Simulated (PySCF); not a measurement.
**One shape, several levels: CH2O (SMILES [CH2][O])**

Aim: a comparison of 6 runs (UHF/STO-3G, UHF/3-21G, UB3LYP/6-31G*, UB2PLYP/cc-pVTZ, UBLYP/cc-pVTZ, UM06-2X/cc-pVTZ) of CH2O. 

The calculation is run with PySCF 2.14.0.

1 further run of the same task is left out (set aside as unsound or not needed).

### 1 The molecule

The species is CH2O (4 atoms), meant as a triplet with charge 0. As SMILES, `[CH2][O]`. The shape is that of a GFN2-xTB optimisation.

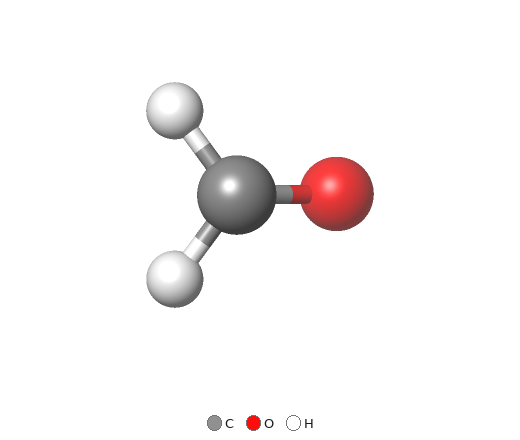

The structure, seen from a chosen angle (carbon grey, oxygen red, hydrogen white).

### 2 The energy at UHF/STO-3G (run 1)

The input, mol.xyz:

```xyz
4
CH2O
C      0.053560    -0.032980    -0.216490
O      0.971140     0.673500     0.315200
H     -0.951980     0.417180    -0.270270
H     -0.072720    -1.057700     0.171560
```

The input, job.py:

```python
from pyscf import gto

mol = gto.Mole()
mol.atom = 'mol.xyz'
mol.max_memory = 1860
mol.spin = 2
mol.verbose = 4
mol.basis = 'sto-3g'
mol.build()

mf = mol.UHF()
mf.conv_tol = 1e-10
mf.kernel()
if not mf.converged:
    mf = mf.newton().run(mf.mo_coeff, mf.mo_occ)

etot = mf.e_tot
print(f'total energy: {etot:.8f} hartree')
```

On the command line:

```bash
$ OMP_NUM_THREADS=1 python job.py
```

Output:

```text
PySCF version 2.14.0

[INPUT] num. atoms = 4
[INPUT] num. electrons = 16
[INPUT] charge = 0
[INPUT] spin (= nelec alpha-beta = 2S) = 2
[INPUT] symmetry False subgroup None
[INPUT] Mole.unit = angstrom
[INPUT] Symbol           X                Y                Z      unit          X                Y                Z       unit  Magmom
[INPUT]  1 C      0.053560000000  -0.032980000000  -0.216490000000 AA    0.101213731232  -0.062323167588  -0.409106808707 Bohr   0.0
[INPUT]  2 O      0.971140000000   0.673500000000   0.315200000000 AA    1.835188628610   1.272730544895   0.595641674463 Bohr   0.0
[INPUT]  3 H     -0.951980000000   0.417180000000  -0.270270000000 AA   -1.798981476063   0.788355944646  -0.510736279686 Bohr   0.0
[INPUT]  4 H     -0.072720000000  -1.057700000000   0.171560000000 AA   -0.137420883778  -1.998763321952   0.324201413930 Bohr   0.0

nuclear repulsion = 30.1668439925572
number of shells = 8
number of NR pGTOs = 36
number of NR cGTOs = 12
basis = sto-3g
ecp = {}

[... 20 lines left out ...]
WARN: HOMO 0.0386592828254548 >= LUMO -0.244257553910396
[... 50 lines left out ...]
converged SCF energy = -112.30989109965  <S^2> = 2.0028274  2S+1 = 3.0018844
total energy: -112.30989110 hartree
```

It took 0.76 s on 1 thread of Arm Neoverse V1, shared host; peak memory 0.12 GiB.

### 3 The energy at UHF/3-21G (run 2)

The input, calc.py:

```python
from pyscf import gto, scf

molecule = gto.Mole()
molecule.atom = 'C 0.053560 -0.032980 -0.216490; O 0.971140 0.673500 0.315200; H -0.951980 0.417180 -0.270270; H -0.072720 -1.057700 0.171560'
molecule.max_memory = 1860
molecule.spin = 2
molecule.verbose = 4
molecule.basis = '3-21g'
molecule.build()

mf = scf.UHF(molecule)
mf.conv_tol = 1e-10
mf.kernel()
if not mf.converged:
    mf = mf.newton().run(mf.mo_coeff, mf.mo_occ)

e_final = mf.e_tot
print('E(%s) = %.9f' % ('HF', e_final))
```

On the command line:

```bash
$ OMP_NUM_THREADS=1 python calc.py
```

Output:

```text
PySCF version 2.14.0

[INPUT] num. atoms = 4
[INPUT] num. electrons = 16
[INPUT] charge = 0
[INPUT] spin (= nelec alpha-beta = 2S) = 2
[INPUT] symmetry False subgroup None
[INPUT] Mole.unit = angstrom
[INPUT] Symbol           X                Y                Z      unit          X                Y                Z       unit  Magmom
[INPUT]  1 C      0.053560000000  -0.032980000000  -0.216490000000 AA    0.101213731232  -0.062323167588  -0.409106808707 Bohr   0.0
[INPUT]  2 O      0.971140000000   0.673500000000   0.315200000000 AA    1.835188628610   1.272730544895   0.595641674463 Bohr   0.0
[INPUT]  3 H     -0.951980000000   0.417180000000  -0.270270000000 AA   -1.798981476063   0.788355944646  -0.510736279686 Bohr   0.0
[INPUT]  4 H     -0.072720000000  -1.057700000000   0.171560000000 AA   -0.137420883778  -1.998763321952   0.324201413930 Bohr   0.0

nuclear repulsion = 30.1668439925572
number of shells = 14
number of NR pGTOs = 36
number of NR cGTOs = 22
basis = 3-21g
ecp = {}

[... 20 lines left out ...]
WARN: HOMO -0.0492857398430604 >= LUMO -0.299799645673532
[... 54 lines left out ...]
converged SCF energy = -113.154384867967  <S^2> = 2.0080016  2S+1 = 3.0053297
E(HF) = -113.154384868
```

Run time: 0.62 s. Hardware: 1 thread of Arm Neoverse V1, shared host; peak memory 0.099 GiB.

Runs 3 to 5 aren't shown in full; the table further down has their settings and results.

### 4 The energy at UM06-2X/cc-pVTZ (run 6)

Changes to mol.xyz since step 2:

```diff
@@ -1,3 +1,3 @@
 4
-CH2O
+
 C      0.053560    -0.032980    -0.216490
```

The input, run.py:

```python
from pyscf import gto, dft

mol = gto.M(
    atom='mol.xyz',
    max_memory=1860,
    verbose=4,
    basis='cc-pvtz',
    spin=2,
    charge=0,
)

mf = dft.UKS(mol)
mf.xc = 'm06-2x'
mf.conv_tol = 1e-10
mf.grids.level = 5
mf.kernel()
if not mf.converged:
    mf = mf.newton().run(mf.mo_coeff, mf.mo_occ)

e_tot = mf.e_tot
print('E = %.10f Eh' % e_tot)
```

On the command line:

```bash
$ OMP_NUM_THREADS=1 python run.py
```

Output:

```text
PySCF version 2.14.0

[INPUT] num. atoms = 4
[INPUT] num. electrons = 16
[INPUT] charge = 0
[INPUT] spin (= nelec alpha-beta = 2S) = 2
[INPUT] symmetry False subgroup None
[INPUT] Mole.unit = angstrom
[INPUT] Symbol           X                Y                Z      unit          X                Y                Z       unit  Magmom
[INPUT]  1 C      0.053560000000  -0.032980000000  -0.216490000000 AA    0.101213731232  -0.062323167588  -0.409106808707 Bohr   0.0
[INPUT]  2 O      0.971140000000   0.673500000000   0.315200000000 AA    1.835188628610   1.272730544895   0.595641674463 Bohr   0.0
[INPUT]  3 H     -0.951980000000   0.417180000000  -0.270270000000 AA   -1.798981476063   0.788355944646  -0.510736279686 Bohr   0.0
[INPUT]  4 H     -0.072720000000  -1.057700000000   0.171560000000 AA   -0.137420883778  -1.998763321952   0.324201413930 Bohr   0.0

nuclear repulsion = 30.1668439925572
number of shells = 30
number of NR pGTOs = 116
number of NR cGTOs = 88
basis = cc-pvtz
ecp = {}

[... 35 lines left out ...]
WARN: HOMO -0.129174827505539 >= LUMO -0.320938516722634
[... 54 lines left out ...]
converged SCF energy = -114.379702380608  <S^2> = 2.0077105  2S+1 = 3.0051359
E = -114.3797023806 Eh
```

Wall time 41 s (1 thread of Arm Neoverse V1, shared host); peak memory 0.49 GiB.

### 5 The series

```csv
run,level,integration grid,frozen core orbitals,energy (Eh),dipole moment (D),HOMO energy (eV),LUMO energy (eV),wall time
1,UHF/STO-3G,–,–,-112.309891,0.88,-7.77,7.51,0.76 s
2,UHF/3-21G,–,–,-113.154385,1.67,-9.62,2.81,0.62 s
3,UB3LYP/6-31G* (spherical functions),5,–,-114.387870,1.54,-4.95,-4.47,5.1 s
4,UB2PLYP/cc-pVTZ,5,2,-114.347263,1.45,-7.13,-2.02,17 s
5,UBLYP/cc-pVTZ,5,–,-114.413350,1.56,-3.89,–,13 s
6,UM06-2X/cc-pVTZ,5,–,-114.379702,1.54,-6.89,-3.15,41 s
```

### 6 Summary of results

```
                                 quantity          value
                      run 6: total energy  -114.37970 Eh
                     run 6: dipole moment         1.54 D
run 6: HOMO energy (highest over α and β)       -6.89 eV
 run 6: LUMO energy (lowest over α and β)       -3.15 eV
                              run 6: ⟨S²⟩          2.008
```

What this shows: The dipole moment (its size) runs from 0.88 D (UHF/STO-3G) to 1.67 D (UHF/3-21G). Totals of different functionals can't be ranked against each other. In run 1 the basis is minimal, so the values are rough. All runs together took 78 s, the longest 41 s.
